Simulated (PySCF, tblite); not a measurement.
**C₄H₁₂Cl₂GeSi: geometry, infrared bands and NMR shifts**

Wanted: the infrared bands and NMR shifts of C₄H₁₂Cl₂GeSi (`[CH3][GeH2][SiH2][C@@H](C)C(Cl)Cl`), by calculation.

The runs use tblite 0.8.0 and PySCF 2.14.0, with density-fitted response routines of our own; the level of theory stands in each step. All values are computed, except where a source is named. Atoms count from 0, in the outputs and in this text.

### Step 1. Starting geometry

20 atoms, charge 0, multiplicity 1; geometry from: force field or distance geometry start.

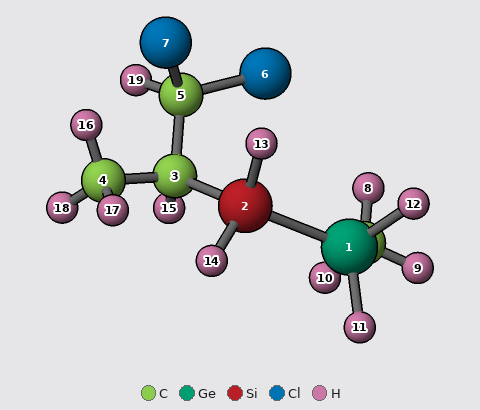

As it starts; carbon green, germanium teal, silicon red, chlorine blue, hydrogen pink, atoms numbered; sticks join atoms by distance.

### Step 2. Geometry optimisation with GFN2-xTB

What the job is given:

```
{"job": {"kind": "relax", "xc": "GFN2-xTB", "basis": "xTB"}, "charge": 0, "multiplicity": 1}
C      2.771200     1.105600     0.378200
Ge     2.214200    -0.713200     0.226400
Si     0.052100    -1.144400    -0.172300
C     -1.075200     0.295800    -0.464600
C     -2.269100    -0.272200    -1.239400
C     -1.718400     0.787400     0.840800
Cl    -0.501600     1.315600     2.011200
Cl    -2.763900    -0.483400     1.535800
H      2.385900     1.655700     1.262800
H      3.877100     1.087700     0.541500
H      2.638400     1.689400    -0.564800
H      3.077300    -1.370600    -0.895000
H      2.621700    -1.444500     1.571200
H     -0.493600    -1.900000     0.977500
H     -0.084700    -2.035100    -1.340700
H     -0.665100     1.103200    -1.041800
H     -3.139600    -0.389200    -0.548700
H     -2.023600    -1.307400    -1.576800
H     -2.497900     0.402700    -2.096200
H     -2.410600     1.627600     0.591900
```

Launch:

```bash
OMP_NUM_THREADS=1 python probes_run.py task.json out
```

This one command runs all jobs of the session in turn.

The program printed:

```text
step      E/eV     max force
  0    -745.68759    2.122
  1    -745.95136    1.032
  2    -746.08434    0.717
  3    -746.14780    0.651
  4    -746.26185    0.827
  5    -746.31924    0.630
  6    -746.36086    0.422
  7    -746.38881    0.437
  8    -746.41678    0.449
  9    -746.43650    0.424
 10    -746.45053    0.261
 11    -746.45974    0.234
 12    -746.46675    0.210
 13    -746.47374    0.258
 14    -746.47977    0.190
 15    -746.48366    0.117
 16    -746.48632    0.125
 17    -746.48863    0.122
 18    -746.49080    0.093
 19    -746.49290    0.100
 20    -746.49512    0.111
 21    -746.49808    0.175
 22    -746.50239    0.266
 23    -746.50741    0.278
 24    -746.51125    0.181
 25    -746.51326    0.084
 26    -746.51453    0.076
 27    -746.51615    0.112
 28    -746.51833    0.147
 29    -746.52076    0.128
 30    -746.52315    0.110
 31    -746.52569    0.120
 32    -746.52871    0.150
 33    -746.53242    0.154
 34    -746.53647    0.156
 35    -746.54022    0.154
 36    -746.54387    0.156
 37    -746.54826    0.179
 38    -746.55347    0.179
 39    -746.55836    0.205
 40    -746.55583    0.387
 41    -746.56530    0.126
 42    -746.56776    0.113
 43    -746.57499    0.176
 44    -746.57941    0.178
 45    -746.58780    0.242
 46    -746.59542    0.188
 47    -746.60111    0.217
 48    -746.60486    0.182
 49    -746.60890    0.161
 50    -746.61468    0.142
 51    -746.61720    0.113
 52    -746.61934    0.102
 53    -746.62167    0.127
 54    -746.62396    0.145
 55    -746.62677    0.112
 56    -746.62926    0.110
 57    -746.63111    0.098
 58    -746.63224    0.103
 59    -746.63342    0.088
 60    -746.63462    0.089
 61    -746.63591    0.095
 62    -746.63648    0.084
 63    -746.63715    0.058
 64    -746.63774    0.056
 65    -746.63837    0.067
 66    -746.63891    0.051
 67    -746.63940    0.069
 68    -746.63989    0.067
 69    -746.64042    0.077
 70    -746.64096    0.074
 71    -746.64144    0.059
 72    -746.64186    0.052
 73    -746.64227    0.054
 74    -746.64269    0.067
 75    -746.64308    0.049
 76    -746.64343    0.050
 77    -746.64381    0.064
 78    -746.64430    0.078
 79    -746.64496    0.092
 80    -746.64572    0.073
 81    -746.64641    0.063
 82    -746.64705    0.063
 83    -746.64771    0.067
 84    -746.64859    0.074
 85    -746.64963    0.062
 86    -746.65082    0.067
 87    -746.65200    0.081
 88    -746.65328    0.090
 89    -746.65469    0.084
 90    -746.65599    0.073
 91    -746.65701    0.074
 92    -746.65789    0.061
 93    -746.65869    0.074
 94    -746.65938    0.075
 95    -746.66007    0.062
 96    -746.66085    0.055
 97    -746.66192    0.098
 98    -746.66319    0.116
 99    -746.66465    0.096
100    -746.66612    0.098
101    -746.66764    0.118
102    -746.66939    0.124
103    -746.67088    0.088
104    -746.67193    0.091
105    -746.67254    0.047
106    -746.67286    0.039
107    -746.67321    0.042
108    -746.67378    0.071
109    -746.67443    0.076
110    -746.67502    0.055
111    -746.67548    0.041
112    -746.67593    0.059
113    -746.67653    0.095
114    -746.67736    0.111
115    -746.67825    0.088
116    -746.67895    0.054
117    -746.67944    0.065
118    -746.67996    0.072
119    -746.68074    0.073
120    -746.68219    0.080
121    -746.68342    0.087
122    -746.68453    0.080
123    -746.68517    0.072
124    -746.68571    0.069
125    -746.68624    0.057
126    -746.68671    0.056
127    -746.68700    0.058
128    -746.68714    0.038
129    -746.68725    0.038
130    -746.68736    0.029
131    -746.68754    0.027
132    -746.68763    0.025
133    -746.68774    0.025
134    -746.68781    0.023
135    -746.68790    0.017
136    -746.68801    0.023
137    -746.68815    0.028
138    -746.68829    0.031
139    -746.68843    0.024
140    -746.68855    0.025
141    -746.68866    0.025
142    -746.68879    0.030
143    -746.68895    0.032
144    -746.68918    0.031
145    -746.68945    0.034
146    -746.68976    0.036
147    -746.69004    0.037
148    -746.69027    0.051
149    -746.69046    0.039
150    -746.69068    0.026
151    -746.69093    0.030
152    -746.69110    0.037
153    -746.69137    0.042
154    -746.69164    0.044
155    -746.69202    0.063
156    -746.69254    0.062
157    -746.69318    0.060
158    -746.69371    0.048
159    -746.69402    0.030
160    -746.69417    0.046
161    -746.69428    0.021
162    -746.69439    0.023
163    -746.69451    0.025
164    -746.69468    0.026
165    -746.69483    0.034
166    -746.69496    0.034
167    -746.69511    0.030
168    -746.69531    0.034
169    -746.69557    0.032
170    -746.69584    0.033
171    -746.69605    0.028
172    -746.69621    0.028
173    -746.69634    0.040
174    -746.69658    0.047
175    -746.69706    0.054
176    -746.69792    0.053
177    -746.69852    0.055
178    -746.69916    0.058
179    -746.69980    0.089
180    -746.70044    0.085
181    -746.70104    0.075
182    -746.70178    0.052
183    -746.70236    0.060
184    -746.70305    0.066
185    -746.70354    0.051
186    -746.70398    0.049
187    -746.70430    0.054
188    -746.70513    0.071
189    -746.70660    0.111
190    -746.70814    0.096
191    -746.70211    0.384
192    -746.71051    0.076
193    -746.71180    0.072
194    -746.71448    0.183
195    -746.71644    0.096
196    -746.71869    0.076
197    -746.72270    0.141
198    -746.72510    0.096
199    -746.72729    0.162
200    -746.72862    0.125
201    -746.73050    0.102
202    -746.73305    0.087
203    -746.73640    0.091
204    -746.73761    0.093
205    -746.73889    0.103
206    -746.74034    0.087
207    -746.74132    0.085
208    -746.74212    0.068
209    -746.74282    0.077
210    -746.74358    0.060
211    -746.74420    0.049
212    -746.74463    0.038
213    -746.74492    0.042
214    -746.74520    0.046
215    -746.74551    0.045
216    -746.74578    0.034
217    -746.74598    0.036
218    -746.74614    0.033
219    -746.74627    0.023
220    -746.74639    0.022
221    -746.74650    0.025
222    -746.74662    0.025
223    -746.74673    0.025
224    -746.74685    0.027
225    -746.74699    0.029
226    -746.74717    0.028
227    -746.74737    0.035
228    -746.74754    0.037
229    -746.74769    0.030
230    -746.74786    0.033
231    -746.74805    0.039
232    -746.74826    0.034
233    -746.74845    0.030
234    -746.74862    0.032
235    -746.74880    0.034
236    -746.74899    0.043
237    -746.74920    0.040
238    -746.74944    0.033
239    -746.74974    0.039
240    -746.75008    0.053
241    -746.75042    0.059
242    -746.75070    0.046
243    -746.75092    0.036
244    -746.75100    0.083
245    -746.75128    0.030
246    -746.75146    0.024
247    -746.75169    0.024
248    -746.75178    0.022
249    -746.75188    0.019
250    -746.75198    0.018
251    -746.75206    0.017
252    -746.75213    0.018
253    -746.75220    0.018
254    -746.75227    0.015
255    -746.75232    0.012
256    -746.75236    0.012
257    -746.75240    0.015
258    -746.75244    0.015
259    -746.75248    0.014
260    -746.75252    0.015
261    -746.75254    0.010
```

Hardware: 1 thread of Arm Neoverse V1, shared host.

The steps of the relaxation: (not every step is listed)

```csv
step,energy from step 0 (eV),largest force (eV/Å)
0,0.0000,2.1221
1,-0.2638,1.0319
2,-0.3967,0.7171
3,-0.4602,0.6513
4,-0.5743,0.8273
5,-0.6317,0.6295
6,-0.6733,0.4218
7,-0.7012,0.4372
8,-0.7292,0.4489
32,-0.8411,0.1497
56,-0.9417,0.1102
80,-0.9581,0.0729
104,-0.9843,0.0915
128,-0.9995,0.0381
152,-1.0035,0.0373
176,-1.0103,0.0530
200,-1.0410,0.1254
224,-1.0593,0.0274
248,-1.0642,0.0222
256,-1.0648,0.0117
257,-1.0648,0.0150
258,-1.0648,0.0151
259,-1.0649,0.0142
260,-1.0649,0.0152
261,-1.0649,0.0099
```

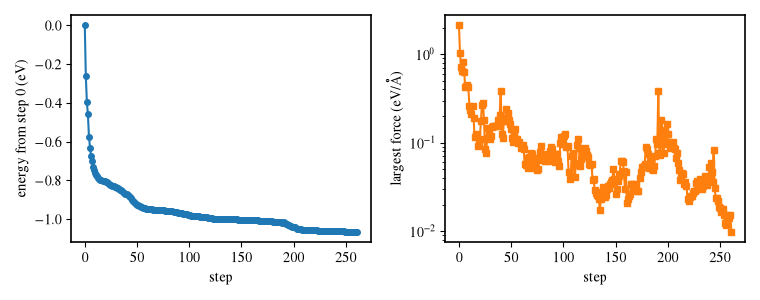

Energy and largest force along the relaxation.

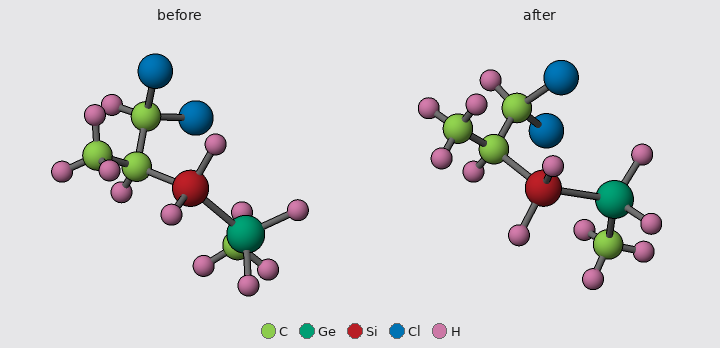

Before and after, at one scale.

Close pairs (by a distance rule), those that changed most:

```csv
bond,before (Å),after (Å),change (Å)
Ge1–Si2,2.240,2.341,+0.100
Ge1–H12,1.584,1.506,-0.078
Si2–C3,1.852,1.921,+0.069
C0–Ge1,1.908,1.974,+0.066
Ge1–H11,1.560,1.517,-0.043
C0–H9,1.118,1.087,-0.031
C4–H16,1.117,1.087,-0.030
C4–H17,1.116,1.086,-0.030
```

The end geometry stands in the next job.

### Step 3. Harmonic vibrations with GFN2-xTB

What the job is given:

```
{"job": {"kind": "ir", "xc": "GFN2-xTB", "basis": "xTB"}, "charge": 0, "multiplicity": 1}
C      3.082378     0.890450     0.204561
Ge     1.916062    -0.598206     0.770312
Si     0.095451    -1.036061    -0.634465
C     -1.319893     0.259807    -0.542563
C     -2.628310    -0.314654    -1.070558
C     -1.504139     0.745776     0.874871
Cl    -0.151799     1.784458     1.359566
Cl    -1.568646    -0.640922     1.985648
H      2.581043     1.851830     0.266571
H      3.974037     0.935866     0.824172
H      3.399379     0.740814    -0.824662
H      2.802144    -1.828352     0.713444
H      1.653648    -0.482115     2.248776
H     -0.504746    -2.349983    -0.390592
H      0.509818    -1.015181    -2.046123
H     -1.059724     1.132047    -1.148746
H     -2.950569    -1.153999    -0.459843
H     -2.490860    -0.667627    -2.088592
H     -3.418447     0.435777    -1.070145
H     -2.421973     1.320953     1.025331
```

The program printed:

```text
mode    cm-1     km/mol
  1      44.6      0.19
  2      71.0      0.46
  3      85.4      0.97
  4      98.1      1.18
  5     114.1      1.02
  6     131.6      1.15
  7     155.9      5.77
  8     175.3      0.87
  9     228.7      0.33
 10     232.9      4.25
 11     265.0      1.87
 12     368.3      3.79
 13     389.8     27.56
 14     411.6     18.86
 15     418.6     18.08
 16     478.5     18.11
 17     579.8     66.40
 18     585.6     18.94
 19     597.1     15.82
 20     626.5     36.98
 21     643.3    199.11
 22     696.6    125.30
 23     706.1    134.63
 24     744.4     26.89
 25     787.3    329.16
 26     819.9     16.96
 27     839.1    170.34
 28     902.2    148.06
 29     958.7     12.30
 30    1008.2     11.31
 31    1091.4     13.88
 32    1113.2      2.27
 33    1160.6     38.25
 34    1179.3     28.93
 35    1256.1      2.25
 36    1292.8      3.92
 37    1335.3      7.79
 38    1417.0      7.76
 39    1469.8      0.60
 40    1472.2      0.48
 41    1500.4      3.93
 42    1503.5      4.44
 43    1881.9    412.43
 44    1956.1    549.86
 45    2191.7    407.66
 46    2241.7    230.49
 47    2916.2      2.43
 48    2941.0     24.18
 49    3004.4     32.04
 50    3011.3     29.72
 51    3017.8     22.21
 52    3026.1     32.10
 53    3042.6     26.32
 54    3051.4     13.24
```

The strongest bands and the atoms that carry them (share of the mass-weighted mode):

```
cm⁻¹  km/mol                                 atoms
 643   199.1                    H11 50 %, H12 17 %
 787   329.2           H13 37 %, H14 35 %, H9 10 %
 839   170.3  H8 34 %, H11 19 %, H10 15 %, C0 15 %
 902   148.1                    H12 50 %, H11 45 %
1882   412.4                    H11 83 %, H12 15 %
1956   549.9                    H12 83 %, H11 15 %
2192   407.7                              H14 96 %
2242   230.5                              H13 96 %
```

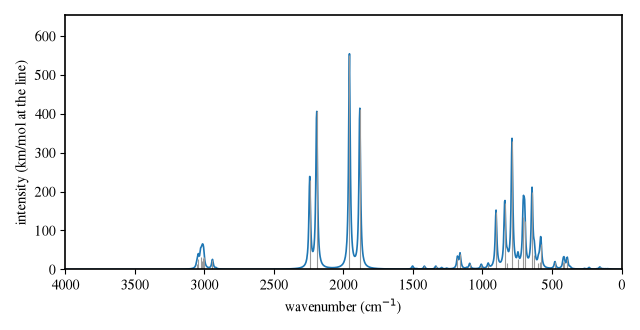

The infrared spectrum from these modes, unscaled. Lines are broadened to a width of 14 cm⁻¹ (Lorentzian).

### Step 4. Shielding tensors: PBE0/pcSseg-1

Same as in step 3 but for these lines:

```diff
@@ -1,2 +1,2 @@
-{"job": {"kind": "ir", "xc": "GFN2-xTB", "basis": "xTB"}, "charge": 0, "multiplicity": 1}
+{"job": {"kind": "nmr", "xc": "PBE0", "basis": "pcSseg-1"}, "charge": 0, "multiplicity": 1}
 C      3.082378     0.890450     0.204561
```

Level: GIAO PBE0/pcSseg-1 NMR shielding, non-relativistic, gas phase.

The program printed:

```text
coarse grid: 76848 points
cycle   1  E = -3445.2733960707  dE = -2.541e-02  |g| = 9.612e-01  |ddm| = 4.110e+00
cycle   2  E = -3445.2103124924  dE =  6.308e-02  |g| = 1.057e+00  |ddm| = 1.226e+00
cycle   3  E = -3445.3680838299  dE = -1.578e-01  |g| = 1.419e-01  |ddm| = 8.217e-01
cycle   4  E = -3445.3721873112  dE = -4.103e-03  |g| = 6.437e-02  |ddm| = 1.829e-01
cycle   5  E = -3445.3730600079  dE = -8.727e-04  |g| = 1.005e-02  |ddm| = 6.705e-02
cycle   6  E = -3445.3730871435  dE = -2.714e-05  |g| = 2.603e-03  |ddm| = 1.563e-02
cycle   7  E = -3445.3730886387  dE = -1.495e-06  |g| = 6.118e-04  |ddm| = 3.261e-03
final grid: 157752 points
cycle   8  E = -3445.3731052804  dE = -7.791e-08  |g| = 7.141e-04  |ddm| = 2.577e-03
cycle   9  E = -3445.3731052487  dE =  3.169e-08  |g| = 8.787e-04  |ddm| = 1.367e-03
cycle  10  E = -3445.3731053757  dE = -1.269e-07  |g| = 4.556e-05  |ddm| = 7.105e-04
cycle  11  E = -3445.3731053762  dE = -5.712e-10  |g| = 9.595e-06  |ddm| = 7.351e-05
converged SCF energy = -3445.3731053762

GIAO shielding tensors (ppm)
atom      isotropic    diamagn.    paramagn.     s11        s22        s33       span
  0 C      193.304     249.916     -56.612    189.828    191.997    198.088      8.259
  1 Ge    1578.946    2756.805   -1177.859   1506.126   1552.510   1678.201    172.075
  2 Si     406.967     879.318    -472.351    358.807    405.143    456.952     98.145
  3 C      149.095     251.175    -102.080    132.128    143.582    171.575     39.447
  4 C      168.024     244.628     -76.604    153.044    162.385    188.642     35.599
  5 C       92.271     248.634    -156.363     63.628    101.318    111.866     48.238
  6 Cl     646.148    1148.933    -502.785    367.426    634.202    936.817    569.391
  7 Cl     701.274    1147.822    -446.548    509.777    620.853    973.193    463.415
  8 H       31.151      31.490      -0.339     24.447     31.456     37.550     13.103
  9 H       31.238      27.576       3.662     25.552     27.309     40.853     15.302
 10 H       31.448      29.714       1.735     25.897     28.404     40.044     14.148
 11 H       27.957      29.598      -1.641     20.801     22.460     40.610     19.810
 12 H       27.443      30.192      -2.749     20.204     24.543     37.583     17.379
 13 H       27.789      29.217      -1.428     23.936     26.427     33.003      9.067
 14 H       27.914      29.309      -1.394     23.644     26.297     33.801     10.157
 15 H       29.944      32.497      -2.553     25.286     29.376     35.171      9.886
 16 H       30.341      28.981       1.360     25.845     29.923     35.254      9.410
 17 H       30.324      28.139       2.185     24.664     28.490     37.817     13.153
 18 H       30.462      28.147       2.316     25.277     27.450     38.659     13.383
 19 H       25.826      31.008      -5.181     21.583     25.120     30.776      9.193
```

It took 59 s on 1 thread of Arm Neoverse V1, shared host; peak memory 1.1 GiB.

Shifts follow as δ = σ(reference) − σ, with reference shieldings (ppm) from runs at the same level and on the same kind of geometry: 1H TMS 31.72, 13C TMS 186.9, 29Si TMS 349.2, 73Ge GeMe4 1331, 35Cl HCl 950. The references are single molecules in the gas phase. Atoms listed in one row are averaged.

```
        atoms                               environment  σ (ppm)  δ (ppm)
           C5                     sp3 CH bonded to 2 Cl     92.3     94.7
           C3                       sp3 CH bonded to Si    149.1     37.8
           C4                             methyl carbon    168.0     18.9
           C0                methyl carbon bonded to Ge    193.3     -6.4
          H19      hydrogen on an sp3 CH bonded to 2 Cl    25.83     5.89
          H12   hydrogen on a germanium bonded to C, Si    27.44     4.27
          H13     hydrogen on a silicon bonded to C, Ge    27.79     3.93
          H14     hydrogen on a silicon bonded to C, Ge    27.91     3.80
          H11   hydrogen on a germanium bonded to C, Si    27.96     3.76
          H15        hydrogen on an sp3 CH bonded to Si    29.94     1.77
H16, H17, H18               hydrogen on a methyl carbon    30.38     1.34
  H8, H9, H10  hydrogen on a methyl carbon bonded to Ge    31.28     0.44
          Ge1            germanium bonded to C, Si, 2 H     1579     -248
          Si2              silicon bonded to C, Ge, 2 H    407.0    -57.8
          Cl6                      chlorine bonded to C      646      304
          Cl7                      chlorine bonded to C      701      249
```

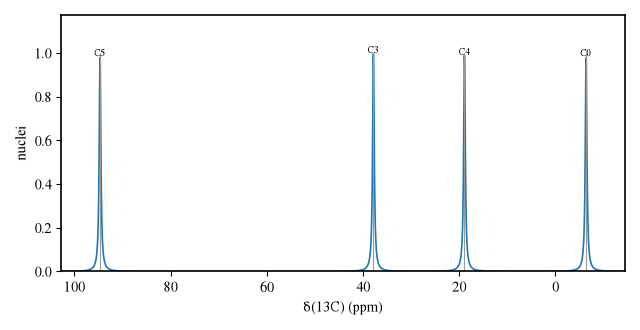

13C lines at the computed shifts, without couplings. Lines are broadened to a width of 0.40 ppm (Lorentzian).

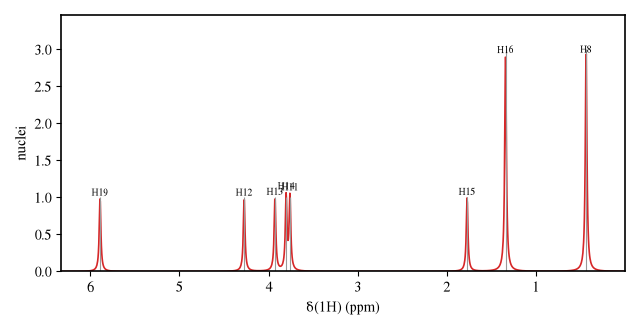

1H lines at the computed shifts, without couplings. Lines are broadened to a width of 0.02 ppm (Lorentzian).

Charges from the same density, by scheme (e):

```
atoms  Mulliken    IAO  Hirshfeld  ESP fit
   C0     -0.53  -0.66      -0.21    -0.50
  Ge1     -0.08   0.35       0.21     0.49
  Si2      0.53   0.45       0.21     0.01
   C3     -0.53  -0.37      -0.12     0.26
   C4     -0.21  -0.42      -0.12    -0.41
   C5     -0.20  -0.09       0.04    -0.50
  Cl6     -0.05  -0.06       0.01    -0.04
  Cl7     -0.05  -0.07       0.00    -0.02
```

Mulliken charges:

C0 -0.53; Ge1 -0.08; Si2 0.53; C3 -0.53; C4 -0.21; C5 -0.20; Cl6 -0.05; Cl7 -0.05; H8 0.13; H9 0.14; H10 0.14; H11 0.00; H12 0.03; H13 -0.03; H14 -0.06; H15 0.17; H16 0.13; H17 0.14; H18 0.12; H19 0.20

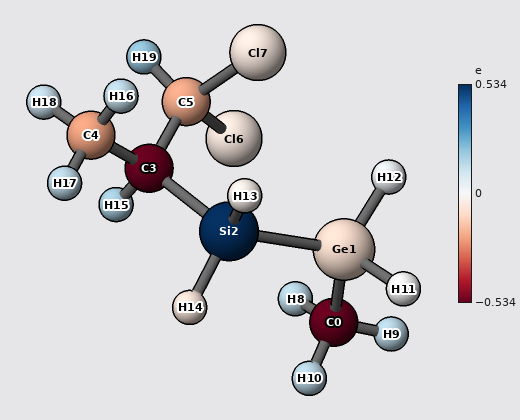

Mulliken charges, as colours on the atoms.

Mayer bond orders: C0–Ge1 0.99, Ge1–Si2 0.90, Si2–C3 0.82, C3–C4 1.03, C3–C5 0.94, C5–Cl6 1.00, C5–Cl7 1.01.

### Step 5. Results

| quantity | value |
| --- | --- |
| strongest single infrared mode (GFN2-xTB) | 1956 cm⁻¹, 550 km/mol |
| zero-point energy (GFN2-xTB) | 89.0 kcal/mol |
| 13C shifts against TMS (PBE0/pcSseg-1) | 94.7, 37.8, 18.9, -6.4 ppm |
| 1H shifts against TMS (PBE0/pcSseg-1, means over atoms taken as alike) | 5.89, 4.27, 3.93, 3.80, 3.76, 1.77, 1.34, 0.44 ppm |
| 73Ge shifts against GeMe4 (PBE0/pcSseg-1) | -248 ppm |
| 29Si shifts against TMS (PBE0/pcSseg-1) | -57.8 ppm |
| 35Cl shifts against HCl (PBE0/pcSseg-1) | 304, 249 ppm |

What this shows: Over 261 steps the energy fell by 1.065 eV; of the close pairs, Ge1–Si2 changed most, 2.240 to 2.341 Å. No mode is imaginary among the 54: a minimum at this level. The strongest single mode, at 1956 cm⁻¹, moves mainly H12. Unscaled tight-binding wavenumbers are off by several per cent, some by more. Its intensities can rank the bands wrongly. C5 stands next to heavy halogen, whose spin-orbit shielding this run leaves out, so the computed shift lies too far downfield, most of all for carbon beside Br or I. The most deshielded hydrogen is H19 (hydrogen on an sp3 CH bonded to 2 Cl), at 5.89 ppm: its carbon carries Cl, hence the downfield position. At PBE0/pcSseg-1: The widest tensor belongs to Cl6: span 569 ppm, with a paramagnetic part of -503 ppm. Spin-orbit coupling is left out, which matters for shieldings and couplings at and beside the heavy atoms.
